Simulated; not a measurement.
# Cr3PdN (Pm-3m): a soft mode frozen in

Wanted: the energy along a soft mode of Cr3PdN (Pm-3m) and the structure at the end.

Main program and level: unnamed code; DFT PBEsol, scalar-relativistic, plane waves, PAW; PAW set soft_1.

## Step 1: The structure

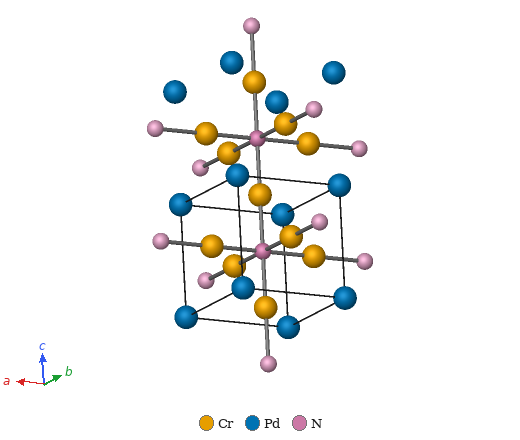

The starting structure, seen from a free direction (chromium orange, palladium blue, nitrogen pink). 1×1×2 cells are drawn. Some periodic images of atoms are drawn too.

## Step 2: The dispersion

The cell comes from relaxations at this level that are not shown. Stability and thermal properties need the whole zone. Linear response on a 2×2×2 q mesh gives force constants as far as a supercell of that size would.

Contents of input.yaml:

```yaml
crystal:
  lattice:
    - [3.78590862, 0.0, 0.0]
    - [0.0, 3.78590862, 0.0]
    - [0.0, 0.0, 3.78590862]
  atoms:
    - { symbol: Cr, position: [0.5, 0.0, 0.5] }
    - { symbol: Cr, position: [0.0, 0.5, 0.5] }
    - { symbol: Cr, position: [0.5, 0.5, 0.0] }
    - { symbol: Pd, position: [0.0, 0.0, 0.0] }
    - { symbol: "N", position: [0.5, 0.5, 0.5] }
kpoints:
  mp_grid: { grid: [12, 12, 12] }
hamiltonian:
  xc: pbesol
  pseudopotentials: { kind: paw, paw: { folder: soft_1 }, xc_functional: pbe }
scf:
  occupations: { method: methfessel_paxton, width: 0.2 }
output:
  eigenvalues: true
phonons:
  method: dfpt
  qmesh: [2, 2, 2]
  temperatures: { t_max: 1000, t_step: 50 }
  qpath:
    path:
      - [[0.0, 0.0, 0.0], [0.0, 0.5, 0.0], [0.5, 0.5, 0.0], [0.0, 0.0, 0.0], [0.5, 0.5, 0.5], [0.0, 0.5, 0.0]]
      - [[0.5, 0.5, 0.5], [0.5, 0.5, 0.0]]
    npoints: 10
```

Command:

```console
dft run input.yaml --threads 4 --pin off --max-ram 10240MiB --backend cpu --events-out ev --progress --plain --runs-dir out
```

Numbers of over 12 decimals in the logs are rounded to 6 here.

What it wrote:

```text
Engine: dft, aarch64-unknown-linux-gnu
Pseudopotentials: kind: paw
Pseudopotential: Cr, paw, valence charge 14, recommended cutoff 420 eV (normal), soft_1/Cr.paw
Pseudopotential: Pd, paw, valence charge 18, recommended cutoff 420 eV (normal), soft_1/Pd.paw
Pseudopotential: N, paw, valence charge 5, recommended cutoff 420 eV (normal), soft_1/N.paw
Functional definition: PBEsol
  exchange = pbesol_x
  correlation = pbesol_c
Crystal: 5 atoms, lattice volume = 54.264 Å³
Basis set: ecut = 420 eV, 1045 PW (Γ), exchange–correlation on 54×54×54 points (8 copies of the dense FFT grid, shifted against one another)
Bands: 39, of which v1, the nominal top of the filled ones, is band 33 counted from 1 (32 counted from 0)
Symmetry: 48 space group operations
k-points: 84 of 1728
Non-local potential: Cr, projectors of the file, l = 0: 3, l = 1: 2, l = 2: 3, l = 3: 1
Non-local potential: Pd, projectors of the file, l = 0: 2, l = 1: 2, l = 2: 2, l = 3: 1
Non-local potential: N, projectors of the file, l = 0: 2, l = 1: 2, l = 2: 1
PAW form: soft (Blöchl's): semilocal exchange-correlation on the pseudo side does not see the compensation charge
PAW frozen core: Cr, regenerated for the run's functional, and the local potential with it (the file was generated under x = pbe(κ = 0.804, μ = 0.219515), c = pbe(β = 0.066725))
PAW frozen core: Pd, regenerated for the run's functional, and the local potential with it (the file was generated under x = pbe(κ = 0.804, μ = 0.219515), c = pbe(β = 0.066725))
PAW frozen core: N, regenerated for the run's functional, and the local potential with it (the file was generated under x = pbe(κ = 0.804, μ = 0.219515), c = pbe(β = 0.066725))
PAW one-centre angular grid: Cr, 590 points (default); XC on 64 Gauss nodes
PAW one-centre angular grid: Pd, 590 points (default); XC on 64 Gauss nodes
PAW one-centre angular grid: N, 110 points (default); XC on 64 Gauss nodes
Initial density: superposition of atomic densities (chi_scale 0.1, normalization cell, long waves kept (reshape's long-wave potential 0.00 eV rms))
Initial wavefunctions: pseudopotential atomic-orbital guess
Functional: x = pbesol(κ = 0.804, μ = 0.123457), c = pbesol(β = 0.046)
SCF iter   1: F=—  HF=-17345.998837 eV  |F-HF|=—  |Δ(HF+E_count)|=         —  Δρ=3.54e-1  dr2=1.13e2  ethr=3.10e-3  ⟨swp⟩=4.0  Hψ=9639  notcnv=0
preconditioner: auto → Kerker (q_TF=auto, 2.812 Å⁻¹)  [metal: Δε(μ)=0.018 eV  Ē_g=6.005 eV  σ=0.200 eV  W_gap=0.08  n_scr=18 (ndim 8)  ℏωp=29.0 eV  f_vac=0.000  D(μ)=3.33/eV (n_scr^D=32)]
SCF iter   2: F=—  HF=-17336.357669 eV  |F-HF|=—  |Δ(HF+E_count)|=    9.64e0  S|Δr|=    0.00e0  Δρ=1.55e-1  dr2=2.39e1  ethr=3.10e-3  ⟨swp⟩=3.0  Hψ=7580  notcnv=0  defer=15
SCF iter   3: F=—  HF=-17334.400038 eV  |F-HF|=—  |Δ(HF+E_count)|=    1.96e0  S|Δr|=    0.00e0  Δρ=4.30e-2  dr2=2.08e0  ethr=3.10e-3  ⟨swp⟩=2.4  Hψ=5586  notcnv=0  defer=10
SCF iter   4: F=—  HF=-17334.191330 eV  |F-HF|=—  |Δ(HF+E_count)|=   2.09e-1  S|Δr|=    0.00e0  Δρ=1.85e-2  dr2=4.07e-1  ethr=3.10e-3  ⟨swp⟩=2.0  Hψ=4291  notcnv=0  defer=7
SCF iter   5: F=—  HF=-17334.129972 eV  |F-HF|=—  |Δ(HF+E_count)|=   6.14e-2  S|Δr|=    0.00e0  Δρ=3.51e-3  dr2=9.35e-3  ethr=6.26e-4  ⟨swp⟩=1.9  Hψ=3723  notcnv=0  defer=9
SCF iter   6: F=—  HF=-17334.129352 eV  |F-HF|=—  |Δ(HF+E_count)|=   6.21e-4  S|Δr|=    0.00e0  Δρ=1.02e-3  dr2=7.03e-4  ethr=1.44e-5  ⟨swp⟩=2.0  Hψ=4707  notcnv=0  defer=6
SCF iter   7: F=—  HF=-17334.129207 eV  |F-HF|=—  |Δ(HF+E_count)|=   1.45e-4  S|Δr|=    0.00e0  Δρ=2.39e-4  dr2=2.44e-5  ethr=1.08e-6  ⟨swp⟩=2.0  Hψ=4471  notcnv=0  defer=6
SCF iter   8: F=—  HF=-17334.129209 eV  |F-HF|=—  |Δ(HF+E_count)|=   2.25e-6  S|Δr|=    0.00e0  Δρ=1.35e-4  dr2=1.05e-5  ethr=3.75e-8  ⟨swp⟩=2.0  Hψ=5938  notcnv=0  defer=6
SCF iter   9: F=—  HF=-17334.129203 eV  |F-HF|=—  |Δ(HF+E_count)|=   5.56e-6  S|Δr|=    0.00e0  Δρ=2.38e-5  dr2=2.87e-7  ethr=1.61e-8  ⟨swp⟩=2.1  Hψ=4194  notcnv=0  defer=6
SCF iter  10: F=—  HF=-17334.129204 eV  |F-HF|=—  |Δ(HF+E_count)|=   7.02e-7  S|Δr|=    0.00e0  Δρ=8.40e-6  dr2=4.93e-8  ethr=4.41e-10  ⟨swp⟩=2.2  Hψ=4394  notcnv=0  defer=6
SCF iter  11: F=—  HF=-17334.129204 eV  |F-HF|=—  |Δ(HF+E_count)|=   4.75e-9  S|Δr|=    0.00e0  Δρ=1.76e-6  dr2=1.58e-9  ethr=7.59e-11  ⟨swp⟩=2.0  Hψ=3721  notcnv=0  defer=6
SCF iter  12: F=—  HF=-17334.129204 eV  |F-HF|=—  |Δ(HF+E_count)|=  2.95e-10  S|Δr|=    0.00e0  Δρ=7.18e-7  dr2=1.52e-10  ethr=2.43e-12  ⟨swp⟩=2.0  Hψ=6011  notcnv=0  defer=6
SCF iter  13: F=-17334.129204 eV  HF=-17334.129204 eV  |F-HF|=3.64e-12  |Δ(HF+E_count)|=  3.64e-11  S|Δr|=    0.00e0  Δρ=1.42e-7  dr2=7.64e-12  ethr=1.00e-12  ⟨swp⟩=4.3  Hψ=14932  notcnv=0
the search or the solves at the SCF's close seem to have found levels that the self-consistency loop had missed (the run counts 1). By its estimate they hold under 1e-12 electrons; where the run keeps them, the occupations were computed again with them
SCF 1 converged in 13 iterations: F = -17334.129204 eV  dr2 = 7.64e-12
  greatest PAW one-centre occupation: 1.001 electrons in one spin orbital (limit 2), on the Cr atom at site 0 (counted from 0), in its partial waves of l = 0
phonons: the bands overlap, so this run is a metal and interpolates without the dipole-dipole term. If the crystal is really an insulator or semiconductor, its LO-TO splitting is missing
NSCF: frozen V_eff on 84 k-points
NSCF: frozen V_eff on 343 k-points
DFPT response loops at q = (0, 0, 0) (fractional): preconditioner auto → Kerker (q_TF=auto, 2.812 Å⁻¹) (partly filled bands, converged f_vac=0.000); β = 1.00, the filter's whole step (`scf.mixing.beta` (0.50) is not read by the response loops under this deck's `scf.mixing.preconditioner`; to damp them name `kerker` or `kerker_dos`, under which they read `scf.mixing.beta`, and type it under 1.00, their step now; both keys bind the ground state too); Broyden in place of MSR1
NSCF: frozen V_eff on 686 k-points
DFPT response loops at q = (0, 0, -0.5) (fractional): mixed as the last ones told, above
NSCF: frozen V_eff on 686 k-points
DFPT response loops at q = (0, -0.5, -0.5) (fractional): mixed as the last ones told, above
NSCF: frozen V_eff on 686 k-points
DFPT response loops at q = (-0.5, -0.5, -0.5) (fractional): mixed as the last ones told, above
SCF converged after 13 iterations
Stability not checked: this state was not tested for a lower state beside it, because cold or Methfessel-Paxton smearing, or corrected tetrahedra, fill the levels in a way that the test cannot read (fill_not_monotonic; see scf.lower_state_search)
Free energy (F): -17334.129204 eV
Harris-Foulkes:  -17334.129204 eV  (|F-HF|=3.64e-12)
Internal energy: -17334.128697 eV  (E = F + TS)
E sigma→0 (E₀):  -17334.129077 eV
Entropy (-TS):   -0.000507 eV (-0.101 meV/atom)
Fermi energy:    19.367504 eV
--- Per-component energies (eV) ---
  E_band       = -562.189600
  E_kinetic    = 1490.510388
  E_local      = -5344.779062  (includes V_loc(G=0)·N_el)
  E_nonlocal   = 536.766408
  E_hartree    = 2350.845371
  E_xc         = -545.325573
  E_vxc        = -695.655189  (∫ρ·V_xc dr)
  E_paw        = -7438.167412  (= ΣΔE_a)
  E_vpaw       = -1250.726338  (= ΣTr[D̂ρ^β])
  E_aug_tail   = 0.003320  (compensation charges beyond the density's cutoff)
  E_ewald      = -8384.792761
  E_core_change = 0.810623  (= ΣΔE_core)
  E_smearing   = -0.000507  (= −TS)
  E_closure    = -0.000000  (closes the sum)
  Σ components = -17334.129204   (vs F -17334.129204, Δ=0.00e0)
--- Band table (eV; the first three rows and the last of 84) ---
  k-point 0: bands = [... 29 lower, 19.1553, 19.1553, 19.9977, 19.9977, 20.6478, 20.6478, 20.6478, 21.0910, ... 2 higher]
  k-point 1: bands = [... 29 lower, 19.1317, 19.1752, 19.9763, 20.0110, 20.5047, 20.5047, 20.6450, 21.0422, ... 2 higher]
  k-point 2: bands = [... 29 lower, 18.9962, 19.2342, 19.9148, 19.9473, 20.1669, 20.1669, 20.6378, 20.9022, ... 2 higher]
  k-point 83: bands = [... 29 lower, 19.3303, 19.3303, 19.3303, 19.7596, 19.7596, 19.7596, 20.6075, 20.6075, ... 2 higher]
--- Phonons (Γ-DFPT): 4 representative perturbations + reference (Σ response iterations 13) ---
  ASR residual: 6.354e-5 → 0.000e0 eV/Å²; symmetrization residual: 1.354e-6 eV/Å²
  ASR residual per site (eV/Å²): 6.35e-5 6.35e-5 6.35e-5 5.31e-5 7.31e-6
  Γ frequencies (cm⁻¹): -70.53 -70.53 -70.53 0.00 0.00 0.00 71.74 71.74 71.74 197.32 197.32 197.32 690.21 690.21 690.21
--- Phonons (arbitrary-q DFPT): 4 irreducible q on the 2×2×2 mesh ---
  q = [0.0000, 0.0000, 0.0000] (star 1, of the zone-centre solve; hermiticity 1.21e-7, symmetrization 8.99e-13): -70.53 -70.53 -70.53 -0.00 0.00 0.00 71.74 71.74 71.74 197.32 197.32 197.32 690.21 690.21 690.21
  q = [0.0000, 0.0000, -0.5000] (star 3, 9 solved perturbations in 2646 linear systems a pass and spin channel, the states on 343 of 1728 k-point pairs; hermiticity 1.41e-7, symmetrization 1.02e-12): 55.80 55.80 75.08 75.08 161.95 161.95 164.33 166.73 176.55 176.55 207.12 330.86 678.58 685.06 685.06
  q = [0.0000, -0.5000, -0.5000] (star 3, 9 solved perturbations in 2646 linear systems a pass and spin channel, the states on 343 of 1728 k-point pairs; hermiticity 1.53e-7, symmetrization 1.62e-13): -70.22 57.84 126.02 126.02 162.44 175.20 181.67 181.67 201.77 201.77 261.08 367.97 679.93 687.90 687.90
  q = [-0.5000, -0.5000, -0.5000] (star 1, 4 solved perturbations in 931 linear systems a pass and spin channel, the states on 343 of 1728 k-point pairs; hermiticity 1.42e-8, symmetrization 2.30e-12): -45.60 -45.60 -45.60 101.51 101.51 101.51 194.50 194.50 194.50 261.08 261.08 373.92 673.79 673.79 673.79
  sum rule: each row above includes the acoustic sum rule's correction from the zone centre's row sums; it moved no ω² by more than (0.58 cm⁻¹)²
  mesh force constants: q→R imaginary residual 4.79e-18; ASR residual 6.354e-5 → 0.000e0 eV/Å²; symmetrization residual 2.132e-14 eV/Å²
  interpolated dispersion: 62 rows × 15 modes
  density of states and harmonic sums: on the 16×16×16 q-mesh, interpolated from the force constants of a 2×2×2 supercell (no non-analytic term)
  largest difference from the sums on the solved wave vectors: F 1.84e-1 eV, S 2.86e-4 and C_V 1.02e-4 eV/K
  zero-point energy: 0.244074 eV/cell   skipped modes (ω ≤ 0): 81, of them read as no rigid motion or as one in doubt: 78 (3.210e-1 modes/cell left out, lowest -70.53 cm⁻¹)   left out of the sums: 2.15e-2 of the cell's modes: C_V's classical limit lies that fraction below 3 k_B per atom; for a crystal, a wire or a layer, F and S can be off by more, and a phonons.interpolated_qmesh denser along its periods is the remedy for the sampling
```

Wall time 9.9 min (4 threads of Arm Neoverse V1, shared host); peak memory 2.3 GiB.

This run has no spin polarisation, although Cr can carry a moment.

This step gave:

```yaml
volume_per_atom: 10.85 Å³
gap_on_the_k_mesh: 0 eV
sum_rule_residual_before_enforcement: 6.35e-5 eV/Å²
lowest_frequency_on_the_path: -70.53 cm⁻¹
point_group: m-3m
highest_frequency_on_the_path_or_at_a_solved_wavevector: 690.2 cm⁻¹
highest_optical_mode_at_the_zone_centre_no_lo_to_term: 690.2 cm⁻¹
lowest_optical_zone_centre_mode: -70.53 cm⁻¹
lowest_mode_on_the_q_mesh_acoustic_modes_at_gamma_apart: -70.53 cm⁻¹
```

Frequencies (cm⁻¹) solved at each irreducible wavevector; negative means imaginary. Frequencies by wavevector, by row:

```csv
q in reciprocal lattice units,star,mode 1,mode 2,mode 3,mode 4,mode 13,mode 14,mode 15
0 0 0,1,-70.5,-70.5,-70.5,0,690.2,690.2,690.2
0 0 -0.5,3,55.8,55.8,75.1,75.1,678.6,685.1,685.1
0 -0.5 -0.5,3,-70.2,57.8,126,126,679.9,687.9,687.9
-0.5 -0.5 -0.5,1,-45.6,-45.6,-45.6,101.5,673.8,673.8,673.8
```

Interpolated from a 2×2×2 q mesh, rough between the solved points. Phonon branches along the path, in cm⁻¹:

```csv
point,branch 1,branch 2,branch 3,branch 4,branch 12,branch 13,branch 14,branch 15
Γ,-70,-70,-70,0,197,690,690,690
X,56,56,75,75,331,679,685,685
M,-70,58,126,126,368,680,688,688
Γ,-70,-70,-70,0,197,690,690,690
R,-46,-46,-46,102,374,674,674,674
X,56,56,75,75,331,679,685,685
jump to R,-46,-46,-46,102,374,674,674,674
M,-70,58,126,126,368,680,688,688
```

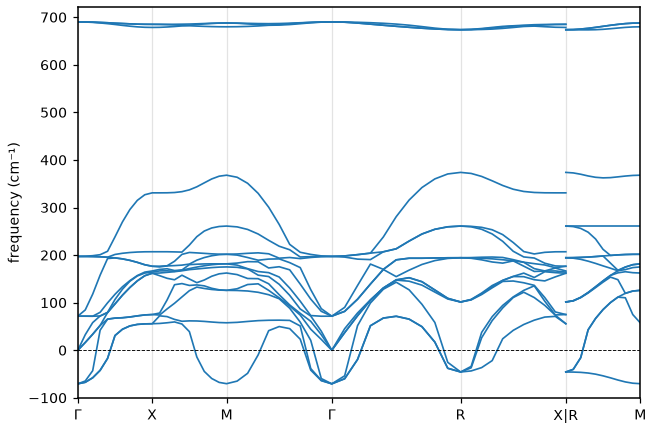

Phonon branches along the path.

Symmetry leaves 4 wavevectors to solve. The lowest mode among them, the acoustic zeros apart, lies at Γ and is imaginary, 70.5i cm⁻¹, so the energy falls along it.

## Step 3: The mode frozen in, largest atomic shift 0 Å

The mode followed lies at q = (0, -0.5, -0.5) with frequency 70.2i cm⁻¹, one of the unstable modes though not the softest. At small amplitude the distorted cell has space group no. 123 by a symmetry search on the positions. The undistorted cell that holds it gives the zero of energy on the same k mesh.

System of this step: Cr3PdN. The structure is cubic, space group Pm-3m (No. 221). The conventional cell has a = 3.786 Å, b = 3.786 Å, c = 3.786 Å, α = 90.00°, β = 90.00°, γ = 90.00°. Nearest to Cr lie 2 N at 1.89 Å. Pd has 12 Cr at 2.68 Å nearest. Nearest to N lie 6 Cr at 1.89 Å. Farther neighbours and most contacts between anions are not listed.

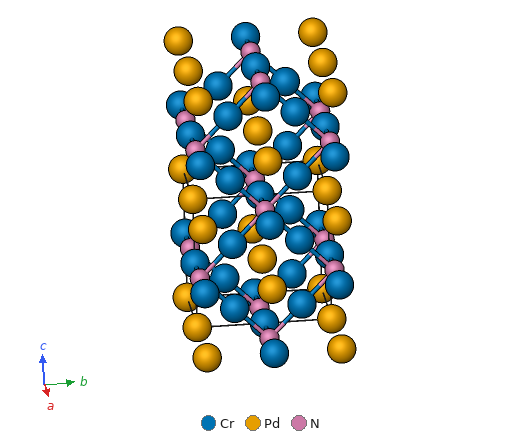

The cell of this step (chromium blue, palladium orange, nitrogen pink). 2×1×2 cells are drawn. Some periodic images of atoms are drawn too.

Contents of input.yaml:

```yaml
crystal:
  lattice:
    - [-3.78590862, 0.0, 0.0]
    - [0.0, -3.78590862, -3.78590862]
    - [0.0, -3.78590862, 3.78590862]
  atoms:
    - { symbol: Cr, position: [0.5, 0.25, 0.75] }
    - { symbol: Cr, position: [0.5, 0.75, 0.25] }
    - { symbol: Cr, position: [0.0, 0.0, 0.5] }
    - { symbol: Cr, position: [0.0, 0.5, 0.0] }
    - { symbol: Cr, position: [0.5, 0.75, 0.75] }
    - { symbol: Cr, position: [0.5, 0.25, 0.25] }
    - { symbol: Pd, position: [0.0, 0.5, 0.5] }
    - { symbol: Pd, position: [0.0, 1.0, 0.0] }
    - { symbol: "N", position: [0.5, 0.0, 0.5] }
    - { symbol: "N", position: [0.5, 0.5, 0.0] }
kpoints:
  mp_grid: { grid: [10, 8, 8] }
hamiltonian:
  xc: pbesol
  pseudopotentials: { kind: paw, paw: { folder: soft_1 }, xc_functional: pbe }
scf:
  occupations: { method: methfessel_paxton, width: 0.2 }
output:
  forces: true
  stress: true
  eigenvalues: true
```

What it wrote:

```text
[...]
Crystal: 10 atoms, lattice volume = 108.528 Å³
Basis set: ecut = 420 eV, 2101 PW (Γ), exchange–correlation on 54×72×72 points (8 copies of the dense FFT grid, shifted against one another)
Bands: 78, of which v1, the nominal top of the filled ones, is band 65 counted from 1 (64 counted from 0)
Symmetry: 32 space group operations
[...]
k-points: 90 of 640
[...]
k-point 0: bands = [... 61 lower, 18.8942, 19.1556, 19.1556, 19.3910, 19.7393, 19.9977, 19.9982, 19.9995, ... 9 higher]
  k-point 1: bands = [... 61 lower, 18.9120, 19.1417, 19.1672, 19.4742, 19.8646, 19.9688, 19.9981, 20.0267, ... 9 higher]
  k-point 2: bands = [... 61 lower, 18.9868, 19.0505, 19.1757, 19.6972, 19.7033, 19.8703, 20.0865, 20.1345, ... 9 higher]
  k-point 89: bands = [... 61 lower, 18.3263, 18.8932, 18.8932, 18.8937, 18.8937, 19.3903, 19.3903, 19.7393, ... 9 higher]
[key lines of the parts left out:]
SCF converged after 11 iterations
Free energy (F): -34668.259296 eV
Fermi energy:    19.368426 eV
P = ⅓ Tr σ = -0.0122 GPa (-0.122 kbar)
```

Elapsed: 16 s, on 4 threads; peak memory 0.88 GiB.

Numbers from this step:

```
pressure                         : -0.01222 GPa
energy from the undistorted cell : 0 meV/atom
```

The run ends at a pressure of -0.01 GPa.

## Step 4: The mode frozen in, largest atomic shift 0.04 Å

The atoms are moved along the unstable eigenvector, the largest shift by 0.04 Å, with the cell fixed.

input.yaml, the sections that differ from step 3:

```yaml
crystal:
  lattice:
    - [-3.78590862, 0.0, 0.0]
    - [0.0, -3.78590862, -3.78590862]
    - [0.0, -3.78590862, 3.78590862]
  atoms:
    - { symbol: Cr, position: [0.5, 0.2447172523, 0.7552827477] }
    - { symbol: Cr, position: [0.5, 0.7552827477, 0.2447172523] }
    - { symbol: Cr, position: [0.0, 0.0, 0.5] }
    - { symbol: Cr, position: [0.0, 0.5, 0.0] }
    - { symbol: Cr, position: [0.5, 0.7552827477, 0.7552827477] }
    - { symbol: Cr, position: [0.5, 0.2447172523, 0.2447172523] }
    - { symbol: Pd, position: [0.0, 0.5, 0.5] }
    - { symbol: Pd, position: [0.0, 1.0, 0.0] }
    - { symbol: "N", position: [0.5, 0.0, 0.5] }
    - { symbol: "N", position: [0.5, 0.5, 0.0] }
# kpoints, hamiltonian, scf, output: as in step 3
```

What it wrote:

```text
[...]
Crystal: 10 atoms, lattice volume = 108.528 Å³
Basis set: ecut = 420 eV, 2101 PW (Γ), exchange–correlation on 54×72×72 points (8 copies of the dense FFT grid, shifted against one another)
Bands: 78, of which v1, the nominal top of the filled ones, is band 65 counted from 1 (64 counted from 0)
Symmetry: 16 space group operations
[...]
k-points: 90 of 640
[...]
k-point 0: bands = [... 61 lower, 18.8959, 19.1536, 19.1625, 19.3918, 19.7473, 19.9930, 20.0064, 20.0069, ... 9 higher]
  k-point 1: bands = [... 61 lower, 18.9109, 19.1478, 19.1651, 19.4741, 19.8704, 19.9644, 20.0075, 20.0332, ... 9 higher]
  k-point 2: bands = [... 61 lower, 18.9768, 19.0551, 19.1739, 19.6947, 19.6997, 19.8783, 20.0898, 20.1376, ... 9 higher]
  k-point 89: bands = [... 61 lower, 18.4065, 18.8195, 18.8719, 18.8719, 18.9738, 19.4064, 19.4064, 19.5620, ... 9 higher]
[key lines of the parts left out:]
SCF converged after 11 iterations
Free energy (F): -34668.261754 eV
Fermi energy:    19.367294 eV
P = ⅓ Tr σ = 0.0919 GPa (0.919 kbar)
```

The job ended after 16 s (4 threads; peak memory 0.88 GiB).

Numbers from this step:

```yaml
pressure: 0.09195 GPa
energy_from_the_undistorted_cell: -0.248 meV/atom
```

The energy, extrapolated to zero smearing, is -0.25 meV/atom against the undistorted cell.

The run ends at a pressure of 0.09 GPa, with forces up to 0.021 eV/Å.

## Step 5: Energy along the mode, all amplitudes (two of the runs are shown above)

An imaginary frequency means negative curvature, so the energy should fall and then rise again as anharmonic terms take over.

This step gave:

- depth at the lowest point sampled: 0.248 meV/atom
- largest atomic shift at that point: 0.04 Å

Table of energy from the parent by largest atomic shift:

| largest atomic shift (Å) | energy from the parent (meV/atom) |
| --- | --- |
| 0.0000 | 0 |
| 0.0400 | -0.248 |
| 0.0800 | -0.092 |
| 0.1400 | 7.68 |

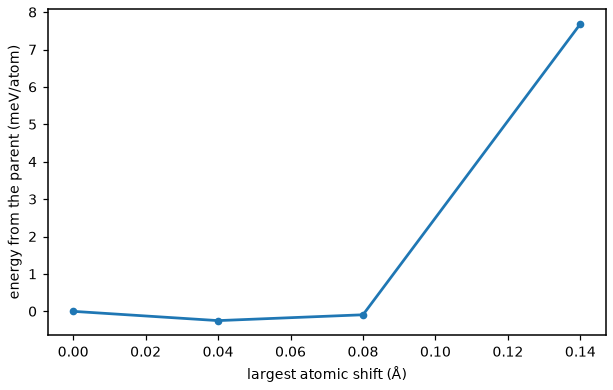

Energy from the parent against largest atomic shift.

Displacement at unit largest shift by atom:

| atom | x (Å) | y (Å) | z (Å) | size |
| --- | --- | --- | --- | --- |
| Cr1 | 0.00 | 0.00 | 1.00 | 1.00 |
| Cr2 | 0.00 | 0.00 | -1.00 | 1.00 |
| Cr3 | 0.00 | 0.00 | 0.00 | 0.00 |
| Cr4 | 0.00 | 0.00 | 0.00 | 0.00 |
| Cr5 | 0.00 | -1.00 | 0.00 | 1.00 |
| Cr6 | 0.00 | 1.00 | 0.00 | 1.00 |
| Pd7 | 0.00 | 0.00 | 0.00 | 0.00 |
| Pd8 | 0.00 | 0.00 | 0.00 | 0.00 |
| N9 | 0.00 | 0.00 | 0.00 | 0.00 |
| N10 | 0.00 | 0.00 | 0.00 | 0.00 |

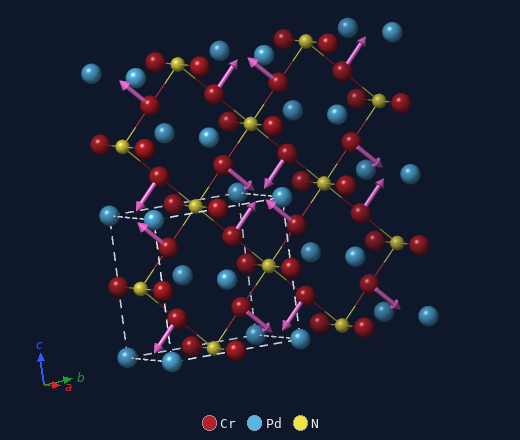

Displacement at unit largest shift as arrows, the longest 1 Å. 1×2×2 cells are drawn. Some periodic images of atoms are drawn too.

The lowest of the steps tried is at 0.04 Å, 0.248 meV/atom below the parent; the bottom of the well need not coincide with a step.

(Part 1 of 2 ends here.)

[Logs are printed without paths, hosts, clocks, repeated set-up lines and the standing remarks that a program may print on its own settings, such as how far it seeks lower states.]

[Hosts, paths, dates, database ids (printed as entryN), source tags and the programs' standing remarks are cut or masked in the printed files.]
